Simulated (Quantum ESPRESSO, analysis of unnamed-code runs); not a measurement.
**Vibrations at Mg_Al-H in AlN (P6_3mc) from displaced atoms (Quantum ESPRESSO)**

Aim: the highest vibrational modes at Mg_Al-H in AlN (P6_3mc), charge 0, from forces under small displacements. Model: a cell of 96 host atoms with 1 Mg put on a site of the host and 1 H added.

Method: Quantum ESPRESSO plane-wave DFT, PBE, GBRV 1.5 PBE potentials; relaxation and finite-displacement force constants of a defect supercell, in Quantum ESPRESSO 7.5.

## 1. The starting structure

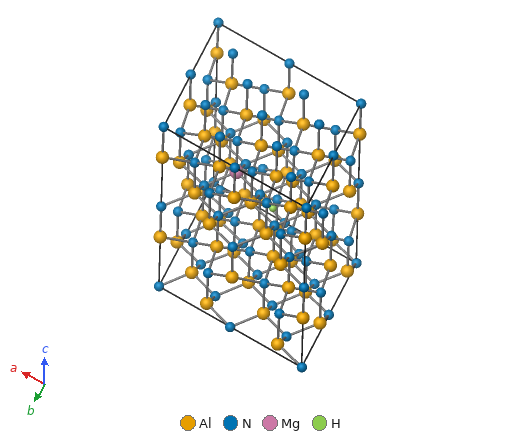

Start, viewed from a free direction; aluminium orange, nitrogen blue, magnesium pink, hydrogen green. Some periodic images of atoms are drawn too.

The cell holds 97 atoms: 47 Al, 48 N, 1 Mg and 1 H. Its edges and angles: a = 10.850 Å, b = 10.850 Å, c = 10.049 Å, α = 90.0°, β = 90.0°, γ = 120.0°. It derives from AlN. Nearest the centre at fractional (0.500, 0.667, 0.440): N82 at 0.03 Å, H97 at 1.05 Å, Mg77 at 1.89 Å, Al76 at 1.89 Å, Al30 at 1.89 Å, Al73 at 1.92 Å, N79 at 3.05 Å, N84 at 3.08 Å.

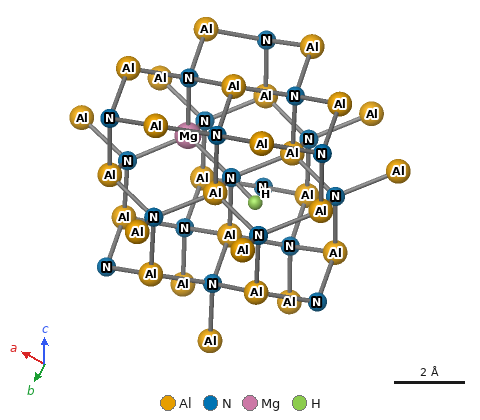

The atoms within 5 Å of the centre.

The host's cell was relaxed beforehand at this level; the supercell's shortest repeat is 10.0 Å, and it is sampled at the zone centre.

## 2. Relaxation

Harmonic modes want a structure without forces; the start is slightly displaced and has no symmetry.

The input, pw.in:

```
&CONTROL
  calculation = 'relax'
  prefix = 'pwscf'
  outdir = './tmp'
  pseudo_dir = './pseudo'
  tprnfor = .true.
  disk_io = 'low'
  nstep = 90
  forc_conv_thr = 0.00047
  etot_conv_thr = 0.0001
/
&SYSTEM
  ibrav = 0
  nat = 97
  ntyp = 4
  ecutwfc = 45
  ecutrho = 360
  nbnd = 204
  occupations = 'smearing'
  smearing = 'fd'
  degauss = 0.00073499
  nosym = .true.
/
&ELECTRONS
  conv_thr = 1d-07
  electron_maxstep = 100
  mixing_beta = 0.5
/
&IONS
  ion_dynamics = 'bfgs'
/
ATOMIC_SPECIES
Al    26.9815 al_pbe_v1.uspp.F.UPF
N     14.0070 n_pbe_v1.2.uspp.F.UPF
Mg    24.3050 mg_pbe_v1.4.uspp.F.UPF
H      1.0080 h_pbe_v1.4.uspp.F.UPF
CELL_PARAMETERS angstrom
   9.3963274963    5.4249720969    0.0000000000
  -9.3963274963    5.4249720969    0.0000000000
   0.0000000000    0.0000000000   10.0489312499
ATOMIC_POSITIONS crystal
Al     0.0004139963    0.1670786975    0.2497475805
Al     0.1653272300    0.0000822743    0.2486765581
Al     0.3352341807    0.3351381676    0.2494220702
[... 8 atom lines left out ...]
N      0.3341544199    0.3354456204    0.4396321720
[... 13 atom lines left out ...]
Al     0.1667645668    0.4989973559    0.2496066132
Al     0.3352399040    0.8356393063    0.2495178738
[... 1 atom line left out ...]
Al     0.1649690046    0.6652839446    0.5001408309
Al     0.3345914403    0.5019662277    0.5011328915
[... 1 atom line left out ...]
N      0.1674989924    0.6658194129    0.1917084228
N      0.3327822464    0.5015096559    0.1883176346
[... 1 atom line left out ...]
N      0.1699009771    0.5029724201    0.4395960659
N      0.3331192815    0.8341153236    0.4415734948
[... 7 atom lines left out ...]
N      0.1661017874    0.6648937557    0.6920004072
N      0.3313131890    0.4977708109    0.6927022097
[... 4 atom lines left out ...]
Al     0.6678790588    0.0014583710    0.2501766745
[... 1 atom line left out ...]
Al     0.4994875481    0.3328081774    0.4997103369
[... 1 atom line left out ...]
Al     0.8313402856   -0.0009215106    0.5006615546
N      0.4991130802    0.3301998904    0.1905263505
[... 1 atom line left out ...]
N      0.8334133888    0.0001174822    0.1897146379
[... 1 atom line left out ...]
N      0.6641008137   -0.0007966621    0.4428311190
[... 7 atom lines left out ...]
N      0.5017307767    0.3357914453    0.6889768257
[... 1 atom line left out ...]
N      0.8368853674    0.0005524463    0.6891282092
[... 3 atom lines left out ...]
Al     0.4998570780    0.6669161353    0.2488722967
Al     0.6652282198    0.5009776461    0.2487063192
Al     0.8327206344    0.8353442343    0.2500651355
Al     0.4989567888    0.8316411545    0.4991757471
Mg     0.6646434678    0.6662383102    0.5004497135
[... 1 atom line left out ...]
N      0.4996909268    0.8297913588    0.1921629786
N      0.6665758427    0.6667187002    0.1886734042
[... 1 atom line left out ...]
N      0.4996627818    0.6662000542    0.4425609976
N      0.6636074626    0.4969750724    0.4398045219
N      0.8272667718    0.8304096947    0.4400462748
Al     0.5011295694    0.6656673817    0.7484065306
Al     0.6674788827    0.5023139179    0.7503920736
[... 4 atom lines left out ...]
N      0.4981628101    0.8315078916    0.6934079905
N      0.6671914377    0.6648600923    0.6919895554
[... 4 atom lines left out ...]
H      0.4082614242    0.6665708044    0.4046601370
K_POINTS gamma
```

On the command line:

```bash
$ OMP_NUM_THREADS=1 mpirun -n 4 pw.x -in pw.in > pw.out
```

The program printed:

```text
[shortened: banners, details of potentials and solvers, and blank lines are left out]
     gamma-point specific algorithms are used
     one sub-group per band group will be used
     scalapack distributed-memory algorithm (size of sub-group:  2*  2 procs)
     bravais-lattice index     =            0
     lattice parameter (alat)  =      20.5034  a.u.
     unit-cell volume          =    6913.5662 (a.u.)^3
     number of atoms/cell      =           97
     number of atomic types    =            4
     number of electrons       =       392.00
     number of Kohn-Sham states=          204
     kinetic-energy cutoff     =      45.0000  Ry
     charge density cutoff     =     360.0000  Ry
     scf convergence threshold =      1.0E-07
     mixing beta               =       0.5000
     number of iterations used =            8  plain     mixing
     energy convergence thresh.=      1.0E-04
     force convergence thresh. =      4.7E-04
     Exchange-correlation=  SLA  PW   PBX  PBC
                           (   1   4   3   4   0   0   0)
     nstep                     =           90
     crystal axes: (cart. coord. in units of alat)
               a(1) = (   0.866025   0.500000   0.000000 )
               a(2) = (  -0.866025   0.500000   0.000000 )
               a(3) = (   0.000000   0.000000   0.926174 )
     PseudoPot. # 1 for Al read from file:
     al_pbe_v1.uspp.F.UPF
     Pseudo is Ultrasoft + core correction, Zval =  3.0
[...]
PseudoPot. # 2 for N  read from file:
     n_pbe_v1.2.uspp.F.UPF
     Pseudo is Ultrasoft + core correction, Zval =  5.0
     PseudoPot. # 3 for Mg read from file:
     mg_pbe_v1.4.uspp.F.UPF
     Pseudo is Ultrasoft, Zval = 10.0
[...]
PseudoPot. # 4 for H  read from file:
     h_pbe_v1.4.uspp.F.UPF
     Pseudo is Ultrasoft, Zval =  1.0
     atomic species   valence    mass     pseudopotential
     Al                3.00    26.98150     Al( 1.00)
     N                 5.00    14.00700     N ( 1.00)
     Mg               10.00    24.30500     Mg( 1.00)
     H                 1.00     1.00800     H ( 1.00)
     No symmetry found
     site n.     atom                  positions (alat units)
         1        Al     tau(   1) = (  -0.1443359   0.0837463   0.2313096  )
         2        Al     tau(   2) = (   0.1431063   0.0827048   0.2303176  )
         3        Al     tau(   3) = (   0.0000831   0.3351862   0.2310081  )
         4        Al     tau(   4) = (  -0.2895329   0.1673439   0.4637265  )
[...]
number of k points=     1  Fermi-Dirac smearing, width (Ry)=  0.0007
                       cart. coord. in units 2pi/alat
        k(    1) = (   0.0000000   0.0000000   0.0000000), wk =   2.0000000
     Dense  grid:   398659 G-vectors     FFT dimensions: ( 125, 125, 120)
     Smooth grid:   140945 G-vectors     FFT dimensions: (  90,  90,  81)
     starting charge     391.5835, renormalised to     392.0000
     Self-consistent Calculation
     iteration #  1     ecut=    45.00 Ry     beta= 0.50
     total energy              =   -1408.98562651 Ry
     estimated scf accuracy    <      29.10051814 Ry
     iteration #  2     ecut=    45.00 Ry     beta= 0.50
     total energy              =   -1417.57228188 Ry
     estimated scf accuracy    <       3.20544484 Ry
     iteration #  3     ecut=    45.00 Ry     beta= 0.50
     total energy              =   -1417.75744811 Ry
     estimated scf accuracy    <       0.33501262 Ry
[...]
[... 83 further cycles ...]
[...]
estimated scf accuracy    <       0.00000030 Ry
     iteration #  4     ecut=    45.00 Ry     beta= 0.50
     total energy              =   -1418.01991222 Ry
     estimated scf accuracy    <       0.00000003 Ry
     iteration #  5     ecut=    45.00 Ry     beta= 0.50
     total energy              =   -1418.01991223 Ry
     estimated scf accuracy    <          5.6E-09 Ry
     iteration #  6     ecut=    45.00 Ry     beta= 0.50
     End of self-consistent calculation
          k = 0.0000 0.0000 0.0000 ( 17619 PWs)   bands (ev):
   -65.8273 -32.6556 -32.5992 -32.5902  -8.9656  -8.0658  -7.3234  -7.2932
    -7.2919  -7.2302  -7.2249  -7.1566  -7.1022  -6.9756  -6.5926  -6.5770
    -6.5722  -6.5365  -6.5350  -6.5097  -6.5084  -6.4650  -6.4370  -6.4257
    -6.3849  -6.2951  -6.2331  -6.1771  -6.1197  -5.9921  -5.9083  -5.8827
[...]
the Fermi energy is     7.3912 ev
!    total energy              =   -1418.01991223 Ry
     estimated scf accuracy    <          3.8E-10 Ry
     smearing contrib. (-TS)   =       0.00000000 Ry
     internal energy E=F+TS    =   -1418.01991223 Ry
     The total energy is F=E-TS. E is the sum of the following terms:
     one-electron contribution =    -185.25031259 Ry
     hartree contribution      =     335.26146628 Ry
     xc contribution           =    -487.81818909 Ry
     ewald contribution        =   -1080.21287682 Ry
     convergence has been achieved in   6 iterations
     Forces acting on atoms (cartesian axes, Ry/au):
     atom    1 type  1   force =    -0.00009602   -0.00010722   -0.00033962
     atom    2 type  1   force =     0.00015448    0.00002996    0.00001313
     atom    3 type  1   force =     0.00011896    0.00013089    0.00004202
     atom    4 type  1   force =    -0.00016769   -0.00030682    0.00034791
[...]
Total force =     0.003257     Total SCF correction =     0.000041
     Energy error            =      2.9E-05 Ry
     Gradient error          =      6.1E-04 Ry/Bohr
     number of scf cycles    =  14
     number of bfgs steps    =  13
     energy             old  =   -1418.0198828021 Ry
     energy             new  =   -1418.0199122276 Ry
     CASE: energy            _new < energy            _old
     new trust radius        =       0.0021835188 bohr
     new conv_thr            =       0.0000000010 Ry
ATOMIC_POSITIONS (crystal)
Al               0.0001687135        0.1668200180        0.2504426955
Al               0.1666524105       -0.0002708664        0.2501897517
Al               0.3334570384        0.3324752140        0.2498758278
Al              -0.0004475041        0.3334833350        0.5005630061
[...]
Self-consistent Calculation
     iteration #  1     ecut=    45.00 Ry     beta= 0.50
     total energy              =   -1418.01992453 Ry
     estimated scf accuracy    <       0.00000648 Ry
     iteration #  2     ecut=    45.00 Ry     beta= 0.50
     total energy              =   -1418.01992549 Ry
     estimated scf accuracy    <       0.00000066 Ry
     iteration #  3     ecut=    45.00 Ry     beta= 0.50
     total energy              =   -1418.01992561 Ry
     estimated scf accuracy    <       0.00000011 Ry
     iteration #  4     ecut=    45.00 Ry     beta= 0.50
     total energy              =   -1418.01992563 Ry
     estimated scf accuracy    <       0.00000001 Ry
     iteration #  5     ecut=    45.00 Ry     beta= 0.50
     total energy              =   -1418.01992563 Ry
     estimated scf accuracy    <          2.1E-09 Ry
     iteration #  6     ecut=    45.00 Ry     beta= 0.50
     End of self-consistent calculation
          k = 0.0000 0.0000 0.0000 ( 17619 PWs)   bands (ev):
   -65.8273 -32.6556 -32.5994 -32.5902  -8.9617  -8.0656  -7.3235  -7.2927
    -7.2922  -7.2302  -7.2246  -7.1569  -7.1024  -6.9755  -6.5919  -6.5763
    -6.5715  -6.5360  -6.5346  -6.5101  -6.5080  -6.4655  -6.4372  -6.4261
    -6.3850  -6.2957  -6.2327  -6.1771  -6.1199  -5.9917  -5.9079  -5.8819
[...]
the Fermi energy is     7.3911 ev
!    total energy              =   -1418.01992563 Ry
     estimated scf accuracy    <          1.8E-10 Ry
     smearing contrib. (-TS)   =       0.00000000 Ry
     internal energy E=F+TS    =   -1418.01992563 Ry
     The total energy is F=E-TS. E is the sum of the following terms:
     one-electron contribution =    -185.25349365 Ry
     hartree contribution      =     335.26332684 Ry
     xc contribution           =    -487.81790187 Ry
     ewald contribution        =   -1080.21185696 Ry
     convergence has been achieved in   6 iterations
     Forces acting on atoms (cartesian axes, Ry/au):
     atom    1 type  1   force =    -0.00002374   -0.00007753   -0.00028370
     atom    2 type  1   force =     0.00011428    0.00013479    0.00002581
     atom    3 type  1   force =     0.00000531   -0.00002412   -0.00013470
     atom    4 type  1   force =    -0.00018530   -0.00004480    0.00015620
[...]
Total force =     0.002315     Total SCF correction =     0.000030
     Energy error            =      1.3E-05 Ry
     Gradient error          =      4.3E-04 Ry/Bohr
     bfgs converged in  15 scf cycles and  14 bfgs steps
     (criteria: energy <  1.0E-04 Ry, force <  4.7E-04 Ry/Bohr)
     End of BFGS Geometry Optimization
     Final energy             =   -1418.0199256334 Ry
Begin final coordinates
ATOMIC_POSITIONS (crystal)
Al               0.0001687135        0.1668200180        0.2504426955
Al               0.1666524105       -0.0002708664        0.2501897517
Al               0.3334570384        0.3324752140        0.2498758278
Al              -0.0004475041        0.3334833350        0.5005630061
[...]
End final coordinates
   JOB DONE.
```

Elapsed: 9.9 min, on 4 MPI ranks of Arm Neoverse V1, shared host; peak memory 2 GiB; 39 min of CPU time.

Relaxation path:

```
step  energy less that of the first step (eV)
   0                                   0.0000
   1                                  -1.4981
   2                                  -1.9186
   3                                  -2.0811
   4                                  -2.1814
   5                                  -2.2241
   6                                  -2.2449
   7                                  -2.2553
   8                                  -2.2616
   9                                  -2.2652
  10                                  -2.2674
  11                                  -2.2688
  12                                  -2.2696
  13                                  -2.2700
  14                                  -2.2702
```

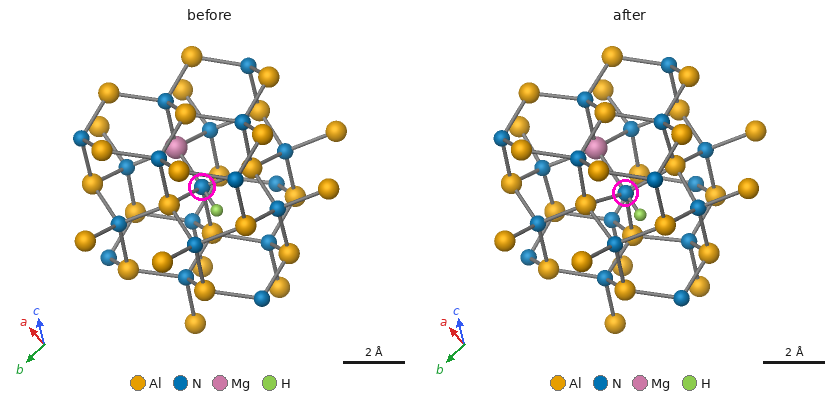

Before and after: the atoms that start within 5 Å of the centre. N82, which moves most, is ringed if it is among them.

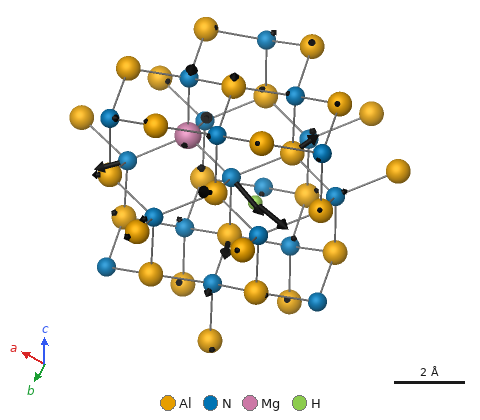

Displacements in the relaxation near the centre, exaggerated; the longest in the cell stands for 0.28 Å.

The atoms that moved most (Å):

```
atom      dx      dy      dz  length
 N82  -0.220  -0.123  -0.116   0.278
 H97  -0.221  -0.128  -0.052   0.260
 N84   0.014   0.160  -0.037   0.165
Al76  -0.085   0.098   0.073   0.148
Al30   0.040  -0.128   0.054   0.144
Al73   0.024   0.012  -0.137   0.140
 N92  -0.044  -0.006   0.097   0.106
 N83   0.089  -0.036  -0.034   0.102
```

From the first step to the last the energy fell by 2.270 eV, and the largest move was 0.28 Å (N82).

## 3. Displaced atoms

Forces at +u and −u give one row of force constants by a central difference; the threshold is tighter, since small differences of forces are read.

5 atoms, the light atom and those nearest to it (Al30, Al73, Al76, N82 and H97) are moved by ±0.015 Å along x, y and z, one at a time: 30 runs. The first:

The input, pw.in:

```
&CONTROL
  calculation = 'scf'
  prefix = 'pwscf'
  outdir = './tmp'
  pseudo_dir = './pseudo'
  tprnfor = .true.
  disk_io = 'low'
/
&SYSTEM
  ibrav = 0
  nat = 97
  ntyp = 4
  ecutwfc = 45
  ecutrho = 360
  nbnd = 204
  occupations = 'smearing'
  smearing = 'fd'
  degauss = 0.00073499
  nosym = .true.
/
&ELECTRONS
  conv_thr = 2d-09
  electron_maxstep = 100
  mixing_beta = 0.5
  startingpot = 'file'
  startingwfc = 'file'
/
ATOMIC_SPECIES
Al    26.9815 al_pbe_v1.uspp.F.UPF
N     14.0070 n_pbe_v1.2.uspp.F.UPF
Mg    24.3050 mg_pbe_v1.4.uspp.F.UPF
H      1.0080 h_pbe_v1.4.uspp.F.UPF
CELL_PARAMETERS angstrom
   9.3963274963    5.4249720969    0.0000000000
  -9.3963274963    5.4249720969    0.0000000000
   0.0000000000    0.0000000000   10.0489312499
ATOMIC_POSITIONS crystal
Al     0.0001687135    0.1668200180    0.2504426955
Al     0.1666524105   -0.0002708664    0.2501897517
[... 27 atom lines left out ...]
Al     0.3257386514    0.4872866447    0.5064710730
[... 42 atom lines left out ...]
Al     0.5022254603    0.6667281923    0.2352233975
[... 2 atom lines left out ...]
Al     0.5034694965    0.8451571600    0.5064324755
Mg     0.6655484327    0.6666765625    0.4971751735
[... 4 atom lines left out ...]
N      0.4766533932    0.6666276519    0.4309870247
[... 14 atom lines left out ...]
H      0.3847057011    0.6664944906    0.3994476620
K_POINTS gamma
```

The program printed:

```text
[shortened: banners, details of potentials and solvers, and blank lines are left out]
[banner, memory and clock lines left out]
     gamma-point specific algorithms are used
     one sub-group per band group will be used
     bravais-lattice index     =            0
     lattice parameter (alat)  =      20.5034  a.u.
     unit-cell volume          =    6913.5662 (a.u.)^3
     number of atoms/cell      =           97
     number of atomic types    =            4
     number of electrons       =       392.00
     number of Kohn-Sham states=          204
     kinetic-energy cutoff     =      45.0000  Ry
     charge density cutoff     =     360.0000  Ry
     scf convergence threshold =      2.0E-09
     mixing beta               =       0.5000
     number of iterations used =            8  plain     mixing
     Exchange-correlation=  SLA  PW   PBX  PBC
                           (   1   4   3   4   0   0   0)
     crystal axes: (cart. coord. in units of alat)
[...]
The initial density is read from file :
     ./tmp/pwscf.save/charge-density
     Self-consistent Calculation
     iteration #  1     ecut=    45.00 Ry     beta= 0.50
     total energy              =   -1418.01943257 Ry
     estimated scf accuracy    <       0.00088130 Ry
     iteration #  2     ecut=    45.00 Ry     beta= 0.50
[...]
total energy              =   -1418.01973385 Ry
     estimated scf accuracy    <          3.9E-09 Ry
     iteration #  9     ecut=    45.00 Ry     beta= 0.50
[...]
k = 0.0000 0.0000 0.0000 ( 17619 PWs)   bands (ev):
   -65.8290 -32.6572 -32.6011 -32.5921  -8.9480  -8.0651  -7.3231  -7.2950
[...]
the Fermi energy is     7.3912 ev
!    total energy              =   -1418.01973386 Ry
     estimated scf accuracy    <          4.7E-10 Ry
[...]
convergence has been achieved in   9 iterations
     Forces acting on atoms (cartesian axes, Ry/au):
     atom    1 type  1   force =    -0.00024945   -0.00008549   -0.00028771
[...]
Total force =     0.015815     Total SCF correction =     0.000036
```

The job ended after 49 s (4 MPI ranks; peak memory 2 GiB).

Force on H97 when it is itself moved (eV/Å):

```
move       Fx       Fy       Fz
  −x   0.3536   0.1774   0.1307
  +x  -0.3876  -0.1971  -0.1237
  −y   0.1790   0.1566   0.0817
  +y  -0.1948  -0.1545  -0.0651
  −z   0.1233   0.0741   0.1111
  +z  -0.1305  -0.0726  -0.0859
```

The 30 runs took 23 min together.

## 4. The modes

The force constants among the moved atoms are symmetrised, corrected on the diagonal by the sum over all atoms, weighted by the masses and diagonalised.

Frequencies (cm⁻¹): 303, 317, 412, 422, 450, 452, 453, 469, 474, 533, 573, 605, 953, 959, 3185.

The highest, neighbours within 1.3 cm⁻¹ together:

```
mode (cm⁻¹)  modes   mostly on  share
       3185      1         H97   0.94
        959      1         H97   0.94
        953      1         H97   0.92
        605      1         N82   0.78
        573      1         N82   0.75
        533      1  3 Al atoms   0.72
        474      1  3 Al atoms   0.89
        469      1  3 Al atoms   0.95
```

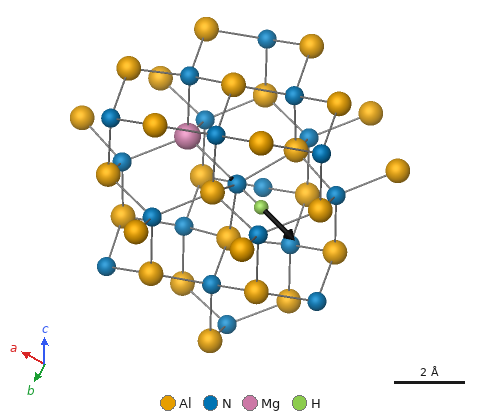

Displacements in the mode at 3185 cm⁻¹; arrows are exaggerated.

With one mass changed (modes that lie mostly on that atom and can be followed):

```
atom  new mass (u)  mode (cm⁻¹)  with the new mass (cm⁻¹)  old over new
 H97         2.014         3185                      2325         1.370
 H97         2.014          959                       706         1.359
 H97         2.014          953                       704         1.354
```

## 5. Summary of results

```
atoms displaced      : 5
highest modes        : 3185, 959, 953, 605 cm⁻¹
highest mode lies on : H97, share 0.94
```

The highest mode lies at 3185 cm⁻¹, with a share of 0.94 on H97. In the relaxed cell the nearest neighbours of H97 are N82 at 1.05 Å, Al30 at 2.02 Å and Al76 at 2.02 Å. A mass of 2.01 u on H97 moves the 3185 cm⁻¹ mode to 2325 cm⁻¹, a ratio of 1.370 against 1.414 for the atom alone on a fixed wall. The host's spectrum isn't part of this session; modes inside it are discrete here only because the other atoms are held. The runs told in this session's steps took 33 min of wall time together, on 4 MPI ranks. Limits: harmonic modes at zero temperature, one cell at the zone centre, and PBE's own bond lengths, which move frequencies by a few per cent; hydrogen in a bridge or a short hydrogen bond is strongly anharmonic, and modes on the outer displaced atoms depend on the cut.

[Logs are printed without paths, hosts, clocks, repeated set-up lines and the standing remarks that a program may print on its own settings, such as how far it seeks lower states.]

[Hosts, paths, dates, database ids (printed as entryN), source tags and the programs' standing remarks are cut or masked in the printed files.]
